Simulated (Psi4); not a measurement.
## GaSiH4F: excited-state calculation

- system: GaSiH4F, SMILES [F][GaH][SiH3]
- method: TDDFT (wB97X)/cc-pVDZ, RKS (Psi4 1.11)

The geometry comes from this level: PBE0-D4/def2-TZVP.

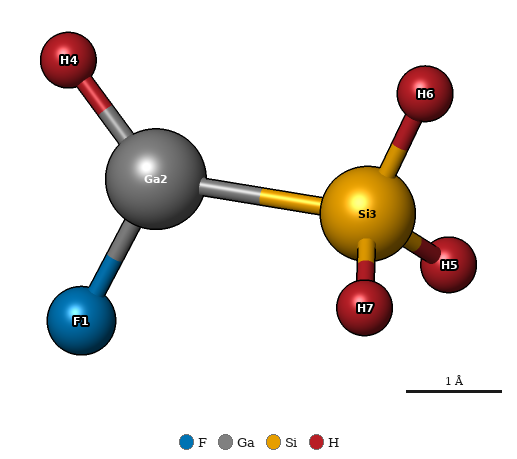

**Figure 1.** The structure as given in the input (ball-and-stick view, seen at a tilt; atoms are numbered from 1 in the order of the input). Sticks mark near contacts. Bond lengths as drawn: F–Ga 1.77 Å, Ga–H 1.56 Å, Ga–Si 2.41 Å and H–Si 1.49 Å.

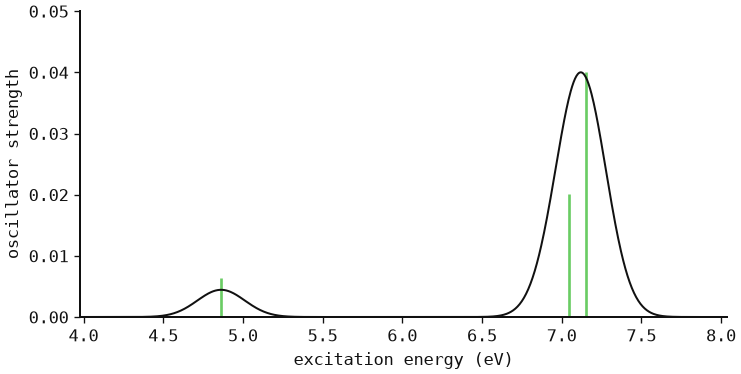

**Figure 2.** Computed excitations as sticks (degenerate states added up, dark ones marked on the axis), with a Gaussian envelope of 0.35 eV full width at half maximum, scaled to the tallest. Of the 3 states the lowest lies at 4.86 eV (f = 0.006); the strongest line is at 7.15 eV, or 173 nm (f = 0.040).

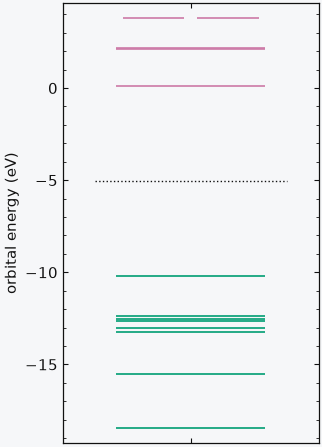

**Figure 3.** Orbital energies near the frontier; the dotted line parts filled from empty levels, and levels within 0.02 eV of each other stand side by side. Highest filled −10.19 eV, lowest empty 0.09 eV, 10.28 eV apart.

The input and output of the run follow.

Input (calc.dat)
```python
memory 1600 MB

molecule molecule1 {
  0 1
  F      0.231600    -2.152100     1.342200
  Ga     0.019100    -0.400000     1.279300
  Si    -0.029700     0.450800    -0.970800
  H     -0.096900     0.235400     2.704700
  H     -1.196100    -0.125700    -1.691600
  H     -0.144400     1.933400    -0.983000
  H      1.216400     0.058100    -1.680800
  symmetry c1
}

set basis cc-pVDZ
set reference rks
set puream true
set scf_type pk
set dft_radial_points 99
set dft_spherical_points 590
set save_jk true

from psi4.driver.procrouting.response.scf_response import tdscf_excitations
e_tot, wfn = energy("wb97x", return_wfn=True)
states = tdscf_excitations(wfn, states=3, tda=False)
```

Launch command:
```bash
psi4 -n 1 calc.dat calc.out
```

What the program printed
```
Psi4 1.11 release

   => Loading Basis Set <=

    Name: CC-PVDZ
    Role: ORBITAL
    Keyword: BASIS

         ---------------------------------------------------------
                                   SCF
                              RKS Reference
                        1 Threads,   1525 MiB Core
         ---------------------------------------------------------

  ==> Geometry <==

    Molecular point group: c1
    Full point group: C1

    Geometry (in Angstrom), charge = 0, multiplicity = 1:

       Center              X                  Y                   Z               Mass
    ------------   -----------------  -----------------  -----------------  -----------------
         F            0.192720829545    -1.704121467822     0.634695897768    18.998403162730
         GA          -0.019779170455     0.047978532178     0.571795897768    68.925573500000
         SI          -0.068579170455     0.898778532178    -1.678304102232    27.976926534650
         H           -0.135779170455     0.683378532178     1.997195897768     1.007825032230
         H           -1.234979170455     0.322278532178    -2.399104102232     1.007825032230
         H           -0.183279170455     2.381378532178    -1.690504102232     1.007825032230
         H            1.177520829545     0.506078532178    -2.388304102232     1.007825032230

  Running in c1 symmetry.

  Rotational constants: A =      0.41749  B =      0.09452  C =      0.07921 [cm^-1]
  Rotational constants: A =  12515.98661  B =   2833.75996  C =   2374.66182 [MHz]
  Nuclear repulsion =  246.997178545031261

  Charge       = 0
  Multiplicity = 1
  Electrons    = 58
  Nalpha       = 29
  Nbeta        = 29

  ==> Algorithm <==

  SCF Algorithm Type is PK.
  DIIS enabled.
  MOM disabled.
  Fractional occupation disabled.
  Guess Type is SAD.
  Energy threshold   = 1.00e-06
  Density threshold  = 1.00e-06
  Integral threshold = 1.00e-12

  ==> Primary Basis <==

  Basis Set: CC-PVDZ
    Blend: CC-PVDZ
    Number of shells: 37
    Number of basis functions: 79
    Number of Cartesian functions: 83
    Spherical Harmonics?: true
    Max angular momentum: 2

  ==> DFT Potential <==

   => LibXC <=

    Version 7.1.2

   => Composite Functional: WB97X <=

    wB97X Hyb-GGA Exchange-Correlation Functional

    Deriv               =              1
    GGA                 =           TRUE
    Meta                =          FALSE

    Exchange Hybrid     =           TRUE
    MP2 Hybrid          =          FALSE

   => Exchange-Correlation Functionals <=

    1.0000   wB97X range-separated functional

   => Exact (HF) Exchange <=

    0.8423            HF,LR [omega = 0.3000]
    0.1577               HF

   => LibXC Density Thresholds  <==

    XC_HYB_GGA_XC_WB97X:  1.00E-14

   => Molecular Quadrature <=

    Radial Scheme          =       TREUTLER
    Pruning Scheme         =           NONE
    Nuclear Scheme         =       TREUTLER

    Blocking Scheme        =         OCTREE
    BS radius alpha        =              1
    Pruning alpha          =              1
    Radial Points          =             99
    Spherical Points       =            590
    Total Points           =         390085
    Total Blocks           =           2830
    Max Points             =            256
    Max Functions          =             79
    Weights Tolerance      =       1.00E-15

  ==> Integral Setup <==

  Using in-core PK algorithm.
   Calculation information:
      Number of atoms:                   7
      Number of AO shells:              37
      Number of primitives:            182
      Number of atomic orbitals:        83
      Number of basis functions:        79

      Integral cutoff                 1.00e-12
      Number of threads:                 1

  Performing in-core PK
  Using 14983140 doubles for integral storage.
  We computed 234235 shell quartets total.
  Whereas there are 247456 unique shell quartets.

  Computing range-separated integrals for PK
  We computed 234235 wK shell quartets total.
  Whereas there are 247456 wK unique shell quartets.

  ==> DiskJK: Disk-Based J/K Matrices <==

    J tasked:                  Yes
    K tasked:                  Yes
    wK tasked:                 Yes
    Omega:               3.000E-01
    Memory [MiB]:              392
    Schwarz Cutoff:          1E-12

  Cached 100.0% of DFT collocation blocks in 0.735 [GiB].

  Minimum eigenvalue in the overlap matrix is 9.6777661093E-03.
  Reciprocal condition number of the overlap matrix is 2.3354322519E-03.
    Using symmetric orthogonalization.

  ==> Pre-Iterations <==

  SCF Guess: Superposition of Atomic Densities via on-the-fly atomic UHF (no occupation information).

   -------------------------
    Irrep   Nso     Nmo
   -------------------------
     A         79      79
   -------------------------
    Total      79      79
   -------------------------

  ==> Iterations <==

                        Total Energy        Delta E     RMS |[F,P]|

   @RKS iter SAD: -2312.13170543195383   -2.31213e+03   0.00000e+00
   @RKS iter   1: -2315.98404244034054   -3.85234e+00   1.27382e-02 ADIIS/DIIS
   @RKS iter   2: -2316.42767444794208   -4.43632e-01   8.97769e-03 ADIIS/DIIS
   @RKS iter   3: -2316.60568398411260   -1.78010e-01   1.14979e-03 ADIIS/DIIS
   @RKS iter   4: -2316.60770043374760   -2.01645e-03   8.01271e-04 ADIIS/DIIS
   @RKS iter   5: -2316.60900109403474   -1.30066e-03   6.74548e-05 DIIS
   @RKS iter   6: -2316.60903250278534   -3.14088e-05   1.24205e-05 DIIS
   @RKS iter   7: -2316.60903428073243   -1.77795e-06   2.79751e-06 DIIS
   @RKS iter   8: -2316.60903437253000   -9.17976e-08   6.29873e-07 DIIS
  Energy and wave function converged.

  ==> Post-Iterations <==

   Electrons on quadrature grid:
      Ntotal   =   57.9999990989 ; deviation = -9.011e-07

    Orbital Energies [Eh]
    ---------------------

    Doubly Occupied:

       1A   -372.448356     2A    -66.143414     3A    -46.013728
       4A    -40.770409     5A    -40.766484     6A    -40.766186
       7A    -24.695467     8A     -5.644644     9A     -5.394245
      10A     -3.936398    11A     -3.926995    12A     -3.924274
      13A     -3.749801    14A     -3.749677    15A     -3.749657
      16A     -1.236574    17A     -0.986947    18A     -0.985808
      19A     -0.982804    20A     -0.978658    21A     -0.974814
      22A     -0.678268    23A     -0.570884    24A     -0.487100
      25A     -0.478088    26A     -0.465342    27A     -0.461044
      28A     -0.455457    29A     -0.374345

    Virtual:

      30A      0.003268    31A      0.078339    32A      0.079297
      33A      0.138943    34A      0.139482    35A      0.155360
      36A      0.206202    37A      0.274267    38A      0.288102
      39A      0.300088    40A      0.334431    41A      0.348370
      42A      0.365435    43A      0.367725    44A      0.396438
      45A      0.460844    46A      0.467823    47A      0.511910
      48A      0.543529    49A      0.566564    50A      0.583799
      51A      0.604876    52A      0.609217    53A      0.628683
      54A      0.705239    55A      0.910531    56A      0.972155
      57A      0.986016    58A      1.001444    59A      1.336739
      60A      1.405295    61A      1.408611    62A      1.451567
      63A      1.478304    64A      1.514808    65A      1.539715
      66A      1.621640    67A      1.676872    68A      1.748335
      69A      1.750772    70A      1.927166    71A      1.971322
      72A      2.084727    73A      2.085560    74A      2.358318
      75A      3.730893    76A      3.734313    77A      3.742555
      78A      3.769805    79A      3.829893

    Final Occupation by Irrep:
              A
    DOCC [    29 ]
    NA   [    29 ]
    NB   [    29 ]

  @RKS Final Energy: -2316.60903437253000

   => Energetics <=

    Nuclear Repulsion Energy =            246.9971785450312609
    One-Electron Energy =               -3718.8842701455482711
    Two-Electron Energy =                1238.7166546382752585
    DFT Exchange-Correlation Energy =     -83.4385974102878691
    Empirical Dispersion Energy =           0.0000000000000000
    VV10 Nonlocal Energy =                  0.0000000000000000
    Total Energy =                      -2316.6090343725300045

Computation Completed

Properties will be evaluated at   0.000000,   0.000000,   0.000000 [a0]

Properties computed using the SCF density matrix

 Multipole Moments:

 ------------------------------------------------------------------------------------
     Multipole            Electronic (a.u.)      Nuclear  (a.u.)        Total (a.u.)
 ------------------------------------------------------------------------------------

 L = 1.  Multiply by 2.5417464519 to convert [e a0] to [Debye]
 Dipole X            :          0.3080130           -0.4068427           -0.0988297
 Dipole Y            :         -4.1087559            4.9629024            0.8541465
 Dipole Z            :          8.4331882           -8.5775386           -0.1443503
 Magnitude           :                                                    0.8718776

 ------------------------------------------------------------------------------------

	total time  =        126 seconds =       2.10 minutes

******************************************************************************************
**********                               WARNING                                **********
**********       The names of excited state variables changed between 1.5       **********
**********     and 1.6. For a quick solution, remove the symmetry specifier     **********
**********   from the variable name. For full details, see 'Notes on Psivars'   **********
**********                        in the documentation.                         **********
******************************************************************************************

         ---------------------------------------------------------
                         TDSCF excitation energies
         ---------------------------------------------------------

  ==> Options <==

     Residual threshold  : 1.0000e-04
     Initial guess       : denominators
     Reference           : RHF
     Solver type         : RPA (Hamiltonian)

  ==> Requested Excitations <==

      3 singlet states with A symmetry

  ==> Seeking the lowest 3 singlet states with A symmetry

                        Generalized Hamiltonian Solver

  ==> Options <==

    Max number of iterations        = 60
    Eigenvector tolerance           = 1.0000e-04
    Max number of expansion vectors = 600

  => Iterations <=
                              Max[D[value]]     Max[|R|]   # vectors
  HamiltonianSolver iter   1:   2.72984e-01  1.46436e-01     12
  HamiltonianSolver iter   2:   9.70083e-03  4.57496e-02     18
  HamiltonianSolver iter   3:   7.15366e-04  2.06507e-02     24
  HamiltonianSolver iter   4:   9.97781e-05  6.73457e-03     30
  HamiltonianSolver iter   5:   1.30906e-05  2.29498e-03     36
  HamiltonianSolver iter   6:   1.28313e-06  7.85958e-04     42
  HamiltonianSolver iter   7:   1.61971e-07  2.52566e-04     46
  HamiltonianSolver iter   8:   1.56735e-08  9.58255e-05     48      Converged

******************************************************************************************
**********                               WARNING                                **********
**********  Length-gauge rotatory strengths are **NOT** gauge-origin invariant  **********
******************************************************************************************

                                    Excitation Energy         Total Energy        Oscillator Strength             Rotatory Strength
     #   Sym: GS->ES (Trans)        au              eV              au          au (length)    au (velocity)    au (length)    au (velocity)
    ---- -------------------- --------------- --------------- --------------- --------------- --------------- --------------- ---------------
     1        A->A (1 A)       0.17871         4.86308        -2316.43032      0.0063          0.0072          0.0006          0.0010
     2        A->A (1 A)       0.25904         7.04894        -2316.34999      0.0202          0.0229         -0.0075         -0.0076
     3        A->A (1 A)       0.26285         7.15249        -2316.34619      0.0400          0.0332          0.0093          0.0092

Contributing excitations and de-excitations
Only contributions with abs(coeff) > 1.00e-01 will be printed:

Excited State    1 (1 A):   0.17871 au   254.95 nm f = 0.0063
  Sums of squares: Xssq =  1.002535e+00; Yssq =  2.534789e-03; Xssq - Yssq =  1.000000e+00
     29a  ->  30a     0.989741 (97.959%)

Excited State    2 (1 A):   0.25904 au   175.89 nm f = 0.0202
  Sums of squares: Xssq =  1.001868e+00; Yssq =  1.867956e-03; Xssq - Yssq =  1.000000e+00
     25a  ->  30a    -0.108494 ( 1.177%)
     29a  ->  31a    -0.965554 (93.230%)
     29a  ->  32a    -0.122123 ( 1.491%)

Excited State    3 (1 A):   0.26285 au   173.34 nm f = 0.0400
  Sums of squares: Xssq =  1.002007e+00; Yssq =  2.007249e-03; Xssq - Yssq =  1.000000e+00
     26a  ->  30a     0.598417 (35.810%)
     28a  ->  30a     0.775402 (60.125%)

******************************************************************************************
**********                               WARNING                                **********
**********       The names of excited state variables changed between 1.5       **********
**********     and 1.6. For a quick solution, remove the symmetry specifier     **********
**********   from the variable name. For full details, see 'Notes on Psivars'   **********
**********                        in the documentation.                         **********
******************************************************************************************

    Psi4 run time: 0:03:26.60
```

Key numbers

| quantity | value |
| --- | --- |
| outcome | converged |
| total energy | −2316.609034 hartree |
| basis functions | 79 |
| HOMO | −10.19 eV |
| LUMO | 0.09 eV |
| dipole moment | 2.22 D |
| lowest excitation | 4.86 eV |
| hardware | 1 thread of Intel Xeon @ 2.50GHz (Skylake/Cascade Lake), 189 GiB of memory available, shared host |
| wall time | 3.5 min |
| peak memory | 1.3 GiB |
